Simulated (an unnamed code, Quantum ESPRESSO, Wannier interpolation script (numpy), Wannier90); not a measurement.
**honeycomb Si sheet capped with Br on both sides: intrinsic spin Hall effect**

Wanted: a Wannier model of honeycomb Si sheet capped with Br on both sides with spin–orbit coupling and its spin Hall conductivity.

Calculated with the unnamed code; PBE, plane waves, spinors with spin–orbit coupling; Wannier interpolation.

### Step 1. The structure

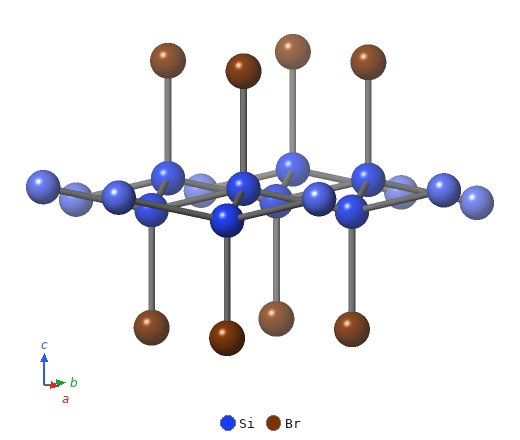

The starting structure, seen from the side, with the c axis up (silicon blue, bromine brown). 2×2×1 cells are drawn. Some periodic images of atoms are drawn too.

The cell holds 4 atoms: 2 Si and 2 Br. Its edges and angles: a = 3.971 Å, b = 3.971 Å, c = 18.120 Å, α = 90.0°, β = 90.0°, γ = 120.0°. own sheet built from covalent radii, 13 A of vacuum; start for a relaxation. Vacuum lies along c.

Structure file:

```cif
data_structure
_symmetry_space_group_name_H-M 'P 1'
_symmetry_Int_Tables_number 1
_cell_length_a 3.9711
_cell_length_b 3.9711
_cell_length_c 18.1200
_cell_angle_alpha 90.000
_cell_angle_beta 90.000
_cell_angle_gamma 120.000
_cell_volume 247.47
loop_
_atom_site_label
_atom_site_type_symbol
_atom_site_fract_x
_atom_site_fract_y
_atom_site_fract_z
_atom_site_occupancy
Si1 Si 0.33333 0.66667 0.51380 1
Si2 Si 0.66667 0.33333 0.48620 1
Br3 Br 0.33333 0.66667 0.64128 1
Br4 Br 0.66667 0.33333 0.35872 1
```

 

### Step 2. Coarse relaxation

The built sheet is only a guess, so atoms and in-plane cell are relaxed first, cheaply: no spin–orbit coupling and a coarse mesh. The height of the cell is held.

Contents of input.yaml:

```yaml
crystal:
  lattice:
    - [3.97114, 0.0, 0.0]
    - [-1.98557, 3.439108, 0.0]
    - [0.0, 0.0, 18.12]
  atoms:
    - { symbol: Si, position: [0.33333333, 0.66666667, 0.51379691] }
    - { symbol: Si, position: [0.66666667, 0.33333333, 0.48620309] }
    - { symbol: Br, position: [0.33333333, 0.66666667, 0.64128035] }
    - { symbol: Br, position: [0.66666667, 0.33333333, 0.35871965] }
kpoints:
  mp_grid: { grid: [5, 5, 1] }
scf:
  occupations: { method: fermi_dirac, width: 0.05 }
  max_iter: 100
hamiltonian:
  xc: pbe
relax:
  adjacent_minimum: "off"
  f_tol: 0.05
  max_steps: 40
  cell: { fix: [c, alpha, beta] }
```

Launch:

```console
> dft run input.yaml --threads 4 --pin off --max-ram 10240MiB --backend cpu --events-out ev --progress --plain --runs-dir out
```

Numbers of over 12 decimals in the logs are rounded to 6 here.

Log:

```text
Engine: dft, aarch64-unknown-linux-gnu
Pseudopotentials: kind: paw
Pseudopotential: Si, paw, valence charge 4, recommended cutoff 420 eV (normal), Si.paw
Pseudopotential: Br, paw, valence charge 7, recommended cutoff 420 eV (normal), Br.paw
Functional definition: PBE
  parameter kappa = 0.804
  parameter beta = 0.066725
  exchange = pbe_x(kappa = kappa, mu = beta*pi^2/3)
[...]
cell:  # Å, volume = 248.2143 Å³
    - [3.977123, 0, 0]
    - [-1.988561, 3.444289, 0]
    - [0, 0, 18.12]
  atoms:
    - { symbol: Si, position: [0.333333, 0.666667, 0.519441] }
    - { symbol: Si, position: [0.666667, 0.333333, 0.480559] }
    - { symbol: Br, position: [0.333333, 0.666667, 0.643611] }
    - { symbol: Br, position: [0.666667, 0.333333, 0.356389] }
[key lines of the parts left out:]
SCF converged after 6 iterations
Free energy (F): -6839.686743 eV
Fermi energy:    -0.897442 eV
P = ⅓ Tr σ = 0.0084 GPa (0.084 kbar)
```

Elapsed: 2.5 s, on 4 threads of Arm Neoverse V2, shared host; peak memory 0.44 GiB.

Relaxation path:

```
step  energy less that of the first step (eV)  largest force component (eV/Å)  pressure (GPa)  volume (Å³)
   1                                   0.0000                          1.5404            0.23       247.47
   2                                  -0.1080                          0.5355           -0.48       243.37
   3                                  -0.0060                          1.6455            1.56       247.64
   4                                  -0.1531                          0.1645           -0.04       247.76
   5                                  -0.1544                          0.0049            0.01       248.21
  6*                                  -0.1545                          0.0050            0.01       248.21
```

Relaxation steps marked * repeat the geometry before them on a plane-wave basis chosen anew for their cell, so energy and pressure can jump there. Relaxation step 3 was tried and not accepted.

Forces are held to the 12 operations that the run works with; a distortion that breaks them can't arise in this run.

```
cell as run  before  after  change
      a (Å)   3.971  3.977  +0.2 %
      b (Å)   3.971  3.977  +0.2 %
```

The atoms that moved most (Å, along periodic axes as changes of fractional coordinates times the final cell, across vacuum about the mean position):

```
atom     dx     dy      dz  length
 Si2  0.000  0.000  -0.102   0.102
 Si1  0.000  0.000   0.102   0.102
 Br3  0.000  0.000   0.042   0.042
 Br4  0.000  0.000  -0.042   0.042
```

The relaxed structure:

```xyz
4
Lattice="3.9771 0.0000 0.0000 -1.9886 3.4443 0.0000 0.0000 0.0000 18.1200" Properties=species:S:1:pos:R:3
Si    0.0000    2.2962    9.4123
Si    1.9886    1.1481    8.7077
Br    0.0000    2.2962   11.6622
Br    1.9886    1.1481    6.4578
```

### Step 3. Relaxation

A finer mesh and a tighter force limit carry the relaxation on; a new start also renews the basis for the changed cell.

Contents of input.yaml:

```yaml
crystal:
  lattice:
    - [3.9771228103, 0.0, 0.0]
    - [-1.9885614051, 3.4442893877, 0.0]
    - [0.0, 0.0, 18.12]
  atoms:
    - { symbol: Si, position: [0.3333333333, 0.6666666667, 0.5194411581] }
    - { symbol: Si, position: [0.6666666667, 0.3333333333, 0.4805588419] }
    - { symbol: Br, position: [0.3333333333, 0.6666666667, 0.6436110778] }
    - { symbol: Br, position: [0.6666666667, 0.3333333333, 0.3563889222] }
kpoints:
  mp_grid: { grid: [7, 7, 1] }
scf:
  occupations: { method: fermi_dirac, width: 0.05 }
  max_iter: 100
hamiltonian:
  xc: pbe
relax:
  adjacent_minimum: "off"
  f_tol: 0.01
  max_steps: 60
  cell: { fix: [c, alpha, beta] }
```

Log:

```text
[...]
Crystal: 4 atoms, lattice volume = 248.214 Å³
Basis set: ecut = 420 eV, 4861 PW (Γ), exchange–correlation on 54×54×250 points (8 copies of the dense FFT grid, shifted against one another)
Bands: 15, of which v1, the nominal top of the filled ones, is band 11 counted from 1 (10 counted from 0)
Symmetry: 12 space group operations
[...]
k-points: 8 of 49
[...]
--- Relaxed structure (3 steps of the walk, 3 accepted, 1 SCFs on fresh bases) ---
[...]
cell:  # Å, volume = 248.0374 Å³
    - [3.975705, -2.885720942123727e-11, 0]
    - [-1.987853, 3.443062, 0]
    - [0, 0, 18.12]
  atoms:
    - { symbol: Si, position: [0.333333, 0.666667, 0.519532] }
    - { symbol: Si, position: [0.666667, 0.333333, 0.480468] }
    - { symbol: Br, position: [0.333333, 0.666667, 0.643686] }
    - { symbol: Br, position: [0.666667, 0.333333, 0.356314] }
[key lines of the parts left out:]
SCF converged after 5 iterations
Free energy (F): -6839.712095 eV
Fermi energy:    -0.886873 eV
P = ⅓ Tr σ = -0.0027 GPa (-0.027 kbar)
```

Run time: 1.9 s. Hardware: 4 threads; peak memory 0.46 GiB.

Little changed from the start: no atom moved by 0.005 Å and no cell edge by 0.1 %.

### Step 4. Self-consistent run

Without spin–orbit coupling the spin Hall conductivity of a non-magnetic crystal vanishes, so the run uses two-component states. It also sets the energy scale for the windows of the Wannier step. A path through the zone is solved too, as a test for the model.

Contents of input.yaml:

```yaml
crystal:
  lattice:
    - [3.975705163, 0.0, 0.0]
    - [-1.9878525815, 3.4430616692, 0.0]
    - [0.0, 0.0, 18.12]
  atoms:
    - { symbol: Si, position: [0.3333333333, 0.6666666667, 0.5195315846] }
    - { symbol: Si, position: [0.6666666667, 0.3333333333, 0.4804684154] }
    - { symbol: Br, position: [0.3333333333, 0.6666666667, 0.6436863596] }
    - { symbol: Br, position: [0.6666666667, 0.3333333333, 0.3563136404] }
kpoints:
  mp_grid: { grid: [6, 6, 1] }
  band_path:
    path:
      - [0.0, 0.0, 0.0]
      - [0.5, 0.0, 0.0]
      - [0.3333333333, 0.3333333333, 0.0]
      - [0.0, 0.0, 0.0]
    npoints: 15
scf:
  occupations: { method: fermi_dirac, width: 0.05 }
  n_extra_bands: 12
  max_iter: 120
hamiltonian:
  xc: pbe
magnetization:
  noncollinear: true
  spin_orbit: true
output:
  write_bands: true
  eigenvalues: true
checkpoint:
  write: ck
```

Log:

```text
[...]
non-collinear run that drives no moment, with spin-orbit: no starting moment large enough to seed its density (crystal.atoms[].spin), no starting occupations that ask for one, no magnetisation constraint and no magnetic field, so the semilocal B_xc is pinned to zero
Crystal: 4 atoms, lattice volume = 248.037 Å³
Basis set: ecut = 420 eV, 4861 PW (Γ)
Bands: 34, of which v1, the nominal top of the filled ones, is band 22 counted from 1 (21 counted from 0)
Symmetry: 12 space group operations + 12 with time reversal
[...]
k-points: 7 of 36
Projection manifold: j_resolved (fully-relativistic pseudo-atomic orbitals)
[...]
SCF iter   1: F=—  HF=-6840.630439 eV  |F-HF|=—  |Δ(HF+E_count)|=         —  Δρ=2.19e-2  dr2=1.02e0  dr2_m=0.00e0 (ungated)  ethr=3.10e-3  |M|=0.00e0 ∫|m|=0.00e0 μB  |m|>n=0.0e0 m-floor=0.0e0 τ_xc=0.0e0  β_m=0.30  ⟨swp⟩=11.3  Hψ=855  notcnv=0  defer=12
[...]
SCF iter   8: F=-6840.430705 eV  HF=-6840.430705 eV  |F-HF|=9.70e-9  |Δ(HF+E_count)|=   3.20e-8  Δρ=3.53e-6  dr2=4.34e-8  dr2_m=0.00e0 (ungated)  ethr=4.55e-10  |M|=0.00e0 ∫|m|=0.00e0 μB  |m|>n=0.0e0 m-floor=0.0e0 τ_xc=0.0e0  ⟨swp⟩=15.4  Hψ=642  notcnv=0
SCF 1 converged in 8 iterations: F = -6840.430705 eV  dr2 = 4.34e-8
[...]
NSCF: frozen V_eff on 46 k-points
SCF converged after 8 iterations
Magnetization: |M| = 0.0000 μB,  M = (+0.0000, +0.0000, +0.0000) μB
Absolute magnetization: 0.0000 μB (∫|m|)
  site 0: m = (+0.0000, +0.0000, +0.0000) μB, |m| = 0.0000 μB  (R = 0.93 Å)
  site 1: m = (+0.0000, +0.0000, +0.0000) μB, |m| = 0.0000 μB  (R = 0.93 Å)
  site 2: m = (+0.0000, +0.0000, +0.0000) μB, |m| = 0.0000 μB  (R = 0.93 Å)
  site 3: m = (+0.0000, +0.0000, +0.0000) μB, |m| = 0.0000 μB  (R = 0.93 Å)
Free energy (F): -6840.430705 eV
[...]
Internal energy: -6840.430703 eV  (E = F + TS)
E sigma→0 (E₀):  -6840.430704 eV
Entropy (-TS):   -0.000001 eV (-0.000 meV/atom)
Fermi energy:    -0.855555 eV
[...]
--- Band table (eV; the first three rows and the last of 7) ---
  k-point 0: bands = [... 18 lower, -1.5761, -1.5761, -1.4094, -1.4094, -0.3031, -0.3031, 1.0385, 1.0385, ... 8 higher]
  k-point 1: bands = [... 18 lower, -2.5557, -2.5557, -1.7452, -1.7452, 0.3837, 0.3837, 1.1672, 1.1672, ... 8 higher]
  k-point 2: bands = [... 18 lower, -3.2399, -3.2399, -2.0951, -2.0951, 0.1876, 0.1876, 1.2920, 1.2920, ... 8 higher]
  k-point 6: bands = [... 18 lower, -3.6488, -3.6488, -3.2178, -3.2178, 2.0590, 2.0590, 2.0835, 2.0835, ... 8 higher]
```

The job ended after 13 s (4 threads; peak memory 0.9 GiB; 53 s of CPU time).

The column dr2 measures how far the density is from self-consistency, as an energy; F and HF (Harris–Foulkes) agree once it is small.

Numbers from this step:

| Property | Result |
| --- | --- |
| Fermi energy | -0.8556 eV |
| gap, the smaller of mesh and path | 1.106 eV |

The run, held to time reversal, converged; its Fermi energy lies at -0.86 eV on this program's zero.

### Step 5. Topological invariants

The run restarts from the converged density, follows the filled states over planes of the zone, and reads parities where the symmetry of the state allows it.

input.yaml, the sections that differ from step 4:

```yaml
kpoints:
  mp_grid: { grid: [6, 6, 1] }
checkpoint:
  read: ck
output:
  topological_invariants: true
# crystal, scf, hamiltonian, magnetization: as in step 4
```

Log:

```text
[...]
Crystal: 4 atoms, lattice volume = 248.037 Å³
Basis set: ecut = 420 eV, 4861 PW (Γ)
Bands: 34, of which v1, the nominal top of the filled ones, is band 22 counted from 1 (21 counted from 0)
[... 1 set-up line left out ...]
[...]
k-points: 7 of 36
[...]
--- Topological invariants of the lowest 22 bands, as many as the electrons (of this functional, at the state reached) ---
  two sampled axes: the sheet's index is ν = 0
  bands 22 and 23 are separated throughout the plane, as estimated from the states at the SCF's k-points
  smallest direct gap kept (no minimum is searched for): 1.1062 eV, known to 2.5e-4 eV, at k = (0.0000, 0.0000, 0.0000) in reciprocal vectors
  plane       ν
  k3 = 0      0
[key lines of the parts left out:]
Converged-ψ floor refinement (derivative, response, wavefunction or occupation consumer): ⟨swp⟩=9.1  Hψ=1273  notcnv=0
SCF converged after 3 iterations
Magnetization: |M| = 0.0000 μB,  M = (+0.0000, +0.0000, +0.0000) μB
Free energy (F): -6840.430705 eV
Fermi energy:    -0.855751 eV
```

Elapsed: 10 s, on 4 threads; peak memory 0.88 GiB; 39 s of CPU time.

Planes of the zone:

```
normal   place  result
    b3  centre   ν = 0
```

Odd-parity filled bands at the time-reversal-invariant points:

```
              k  odd bands
(0.0, 0.0, 0.0)          8
(0.0, 0.5, 0.0)         12
(0.5, 0.0, 0.0)         12
(0.5, 0.5, 0.0)         12
```

The Z₂ index is 0: no edge states are protected by time reversal.

### Step 6. The Wannier set

The dense sums are done on a tight-binding model made from this coarse mesh. The frozen window covers the Fermi energy, where the model has to be best; the outer window reaches high to give the trial orbitals states to project on.

Trial orbitals: Si 3s, Si 3p, Br 4s and Br 4p (32 spinor functions). The windows are counted from the Fermi energy of the run before: outer to 11.4 eV above it, frozen to 3.5 eV.

Changes to input.yaml since step 5:

```diff
@@ -24,2 +24,10 @@
 output:
-  topological_invariants: true
+  wannier:
+    kmesh: [4, 4, 1]
+    projections:
+      - { species: Si, l: s, shell: 3 }
+      - { species: Si, l: p, shell: 3 }
+      - { species: Br, l: s, shell: 4 }
+      - { species: Br, l: p, shell: 4 }
+    seedname: w
+    disentanglement: { window: [-17.58, 10.58], frozen_window: [-17.58, 2.7] }
```

Log:

```text
[...]
Crystal: 4 atoms, lattice volume = 248.037 Å³
Basis set: ecut = 420 eV, 4861 PW (Γ)
Bands: 34, of which v1, the nominal top of the filled ones, is band 22 counted from 1 (21 counted from 0)
[... 1 set-up line left out ...]
[...]
k-points: 7 of 36
Projection manifold: j_resolved (fully-relativistic pseudo-atomic orbitals)
[...]
SCF iter   3: F=-6840.430705 eV  HF=-6840.430705 eV  |F-HF|=3.06e-9  |Δ(HF+E_count)|=   4.53e-9  Δρ=1.28e-6  dr2=3.13e-9  dr2_m=0.00e0 (ungated)  ethr=4.76e-11  |M|=0.00e0 ∫|m|=0.00e0 μB  |m|>n=0.0e0 m-floor=0.0e0 τ_xc=0.0e0  ⟨swp⟩=1.0  Hψ=334  notcnv=0
SCF 1 converged in 3 iterations: F = -6840.430705 eV  dr2 = 3.13e-9
[...]
the Wannier pass solved 7 of the 16 points of its mesh, and has the states at the others by symmetry: states obtained by the crystal's operations at points that were solved too leave a residual of 1.22e-13 eV (read by the count's bands and the next), within 1.11e-5 eV
[...]
SCF converged after 3 iterations
Magnetization: |M| = 0.0000 μB,  M = (+0.0000, +0.0000, +0.0000) μB
Absolute magnetization: 0.0000 μB (∫|m|)
  site 0: m = (+0.0000, +0.0000, +0.0000) μB, |m| = 0.0000 μB  (R = 0.93 Å)
  site 1: m = (+0.0000, +0.0000, +0.0000) μB, |m| = 0.0000 μB  (R = 0.93 Å)
  site 2: m = (+0.0000, +0.0000, +0.0000) μB, |m| = 0.0000 μB  (R = 0.93 Å)
  site 3: m = (+0.0000, +0.0000, +0.0000) μB, |m| = 0.0000 μB  (R = 0.93 Å)
Free energy (F): -6840.430705 eV
[...]
Internal energy: -6840.430704 eV  (E = F + TS)
E sigma→0 (E₀):  -6840.430704 eV
Entropy (-TS):   -0.000001 eV (-0.000 meV/atom)
Fermi energy:    -0.855751 eV
[...]
--- Band table (eV; the first three rows and the last of 7) ---
  k-point 0: bands = [... 18 lower, -1.5763, -1.5763, -1.4096, -1.4096, -0.3033, -0.3033, 1.0383, 1.0383, ... 8 higher]
  k-point 1: bands = [... 18 lower, -2.5558, -2.5558, -1.7454, -1.7454, 0.3835, 0.3835, 1.1670, 1.1670, ... 8 higher]
  k-point 2: bands = [... 18 lower, -3.2400, -3.2400, -2.0953, -2.0953, 0.1874, 0.1874, 1.2918, 1.2918, ... 8 higher]
  k-point 6: bands = [... 18 lower, -3.6489, -3.6489, -3.2179, -3.2179, 2.0588, 2.0588, 2.0833, 2.0833, ... 8 higher]
```

Run time: 30 s. Hardware: 4 threads; peak memory 1.3 GiB; 1.9 min of CPU time.

The run wrote the overlaps, projections and energies for the next step.

### Step 7. Berry-phase sums

The spin Berry curvature peaks sharply where spin–orbit coupling splits states near the Fermi energy, so the sum is repeated on finer meshes, and a temperature smooths the occupation step.

A script picks the subspace from the projections, lowers the spread by a short descent, and takes spin and orbital operators from the orthonormalised projections. Pairs of states closer than 0.02 eV are damped in the spin and orbital sums (the key broadening serves the optics alone). Meshes are rounded to multiples of the Wannier mesh, and the results are averaged over the point group, which imposes its zeros and equalities. The tops of the windows are set anew from the energies on the Wannier mesh. The cell holds 18.1 Å along the normal, vacuum included. Logs give S/cm of that cell; tables and results give the sheet's conductance, and components with a current or field along the normal have no meaning.

Contents of berry.in:

```
seed = w
model = projections
fermi_energy = -0.85624
temperature = 100
threads = 4
meshes = 48 48 1  100 100 1  152 152 1
reduce_mesh = true
outer_window = -17.58 10.42
frozen_window = -17.58 2.70
subspace_iterations = 15
spread_steps = 150
start = atomic
broadening = 0.1
bands_file = bands.tsv
path = 0 0 0  0.5 -0 -0  0.33333333 0.33333333 0  0 0 0
check_window = 2.05
```

Launch:

```console
> python berry.py berry.in
```

Log:

```text
Wannier interpolation of Berry-phase quantities

 bands 66, functions 32, k-points 16 (4 4 1), neighbours 8
 states in the outer window: 58 to 64; frozen: 26 to 30
 subspace: Omega_I = 41.7100 A^2 after 15 iterations; least singular value of the projections 3.65e-01; spread descent 120 steps; share on the trial orbitals 0.9801
 total spread 49.9227 A^2
   n      centre (A)                     spread (A^2)
   1   -0.6440    2.6671    9.6204     1.8862
   2   -0.6439    2.6672    9.6204     1.8862
   3    2.6318    0.7759    8.4995     1.8862
   4    2.6318    0.7760    8.4996     1.8862
   5    0.0000    2.2952    8.6341     1.8903
   6    0.0000    2.2952    8.6341     1.8903
[...]
sums are averaged over 24 operations of the point group (12 with time reversal)

 bands on the path within 2.05 eV of the Fermi level: miss against the run's own, r.m.s. 64.6 meV, largest 401 meV (380 levels)
 model ready after 2 s

 anomalous Hall conductivity at the Fermi level (S/cm)
   mesh            T = 0: yz          zx          xy    |  T: yz          zx          xy       seconds   points summed
   48   48    1          0.0         0.0         0.0  |         0.0         0.0         0.0       1.3      2304
  100  100    1          0.0         0.0         0.0  |         0.0         0.0         0.0       0.6      1040
  152  152    1          0.0         0.0         0.0  |         0.0         0.0         0.0       1.2      2240
 mesh 48 48 1: spin Hall z:xy x:yz y:zx      -0.1       0.0      -0.2; orbital    -132.3      -1.5    -128.2; Nernst   0.000   0.000   0.000
 mesh 100 100 1: spin Hall z:xy x:yz y:zx      -0.1      -0.1      -0.3; orbital    -129.5      -1.5    -128.8; Nernst   0.000   0.000   0.000
 mesh 152 152 1: spin Hall z:xy x:yz y:zx      -0.1      -0.1      -0.3; orbital    -129.5      -1.5    -128.8; Nernst   0.000   0.000   0.000
 largest part removed by the averaging on the shifted mesh 48 48 1 (noise of model and mesh): ahc 0, shc 0, ohc 5

 at the Fermi level, T = 100 K: states below 22.000, density of states 0.000 /eV a cell
[...]
plasma energies xx yy zz (eV):    0.000    0.000    0.000
[...]
spin Hall conductivity ((hbar/e) S/cm); rows current, columns field
   x         0.0        0.0        0.0
             0.0        0.0       -0.1
             0.0        0.3        0.0
   y         0.0        0.0        0.1
             0.0        0.0        0.0
            -0.3        0.0        0.0
   z         0.0       -0.1        0.0
             0.1        0.0        0.0
             0.0        0.0        0.0
 orbital (atom-centred) Hall conductivity ((hbar/e) S/cm); rows current, columns field
   x        10.0        0.0        0.0
             0.0      -10.0       -1.5
             0.0      128.8        0.0
   y         0.0      -10.0        1.5
           -10.0        0.0        0.0
          -128.8        0.0        0.0
   z         0.0     -129.5        0.0
           129.5        0.0        0.0
             0.0        0.0        0.0
[...]
done after 5 s
```

Wall time 5.8 s (4 threads); peak memory 0.11 GiB; 15 s of CPU time.

The model misses the run's bands near the Fermi energy by more than 50 meV r.m.s. or 400 meV, so its sums are not taken as properties.

This step gave:

| Property | Result |
| --- | --- |
| least singular value of the projections | 0.3650 |
| miss along the path near the Fermi energy, r.m.s. | 0.06459 eV |
| miss along the path near the Fermi energy, largest | 0.4007 eV |

### Step 8. Outcome

- Hall conductivities: none obtained

In words: No Hall value is taken from this chain: the model missed its limits, as told above.

[Logs and program files are shortened in this print: banners, set-up blocks, solver, clock and traceback lines can be left out without a mark of their own.]

[Logs are printed without paths, hosts, clocks, repeated set-up lines and the standing remarks that a program may print on its own settings, such as how far it seeks lower states.]

[Hosts, paths, dates, database ids (printed as entryN), source tags and the programs' standing remarks are cut or masked in the printed files.]

[Where a cell is said to come from a database of computed structures, the database is the Materials Project.]

[Lattice constants of own cells that a recipe calls measured were typed without a cited source.]

[This study's Quantum ESPRESSO runs used version 7.5.]
